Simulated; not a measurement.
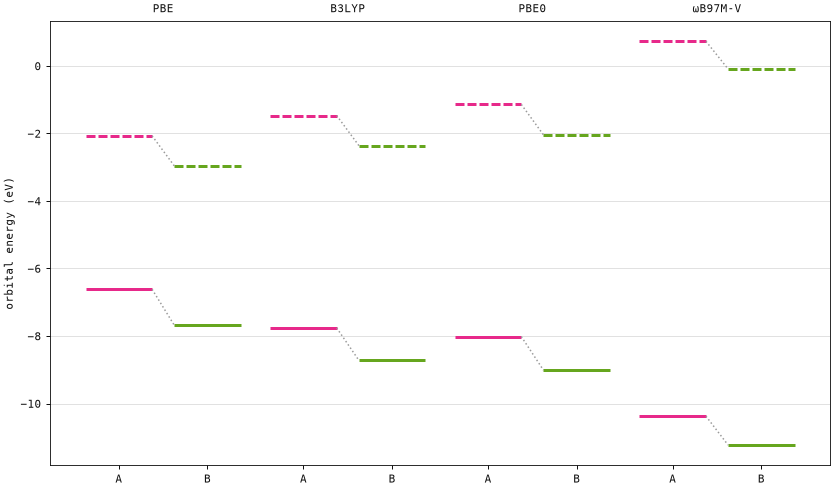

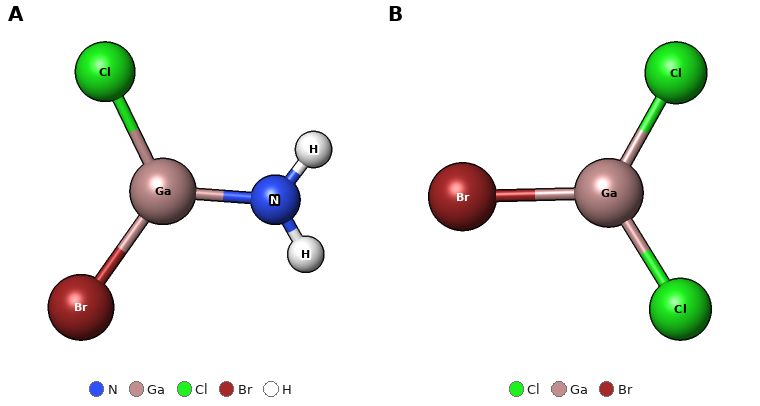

One change: A, GaNH₂BrCl (SMILES [NH2][Ga]([Cl])[Br]), becomes B, GaBrCl₂ (SMILES [Cl][Ga]([Cl])[Br]). NH₂ on Ga is replaced by Cl. HOMO (solid) and LUMO (dashed) computed in def2-TZVPP at PBE0-D4/def2-TZVP geometries, both minima by their frequencies, gas phase. Empty levels above zero depend strongly on the basis.

What does the change do to HOMO and LUMO?

Answer. PBE: the HOMO falls by 1.06 eV, the LUMO falls by 0.89 eV, and the separation goes from 4.55 to 4.72 eV. B3LYP: the HOMO falls by 0.96 eV, the LUMO falls by 0.89 eV, and the separation goes from 6.29 to 6.36 eV. PBE0: the HOMO falls by 1.00 eV, the LUMO falls by 0.90 eV, and the separation goes from 6.88 to 6.97 eV. ωB97M-V: the HOMO falls by 0.86 eV, the LUMO falls by 0.82 eV, and the separation goes from 11.10 to 11.14 eV.

Do the functionals agree on the effect?

Answer. They agree on the direction for both levels; the HOMO shift lies between −1.06 and −0.86 eV and the LUMO shift between −0.90 and −0.82 eV, while the separations themselves differ by up to 6.6 eV between functionals.
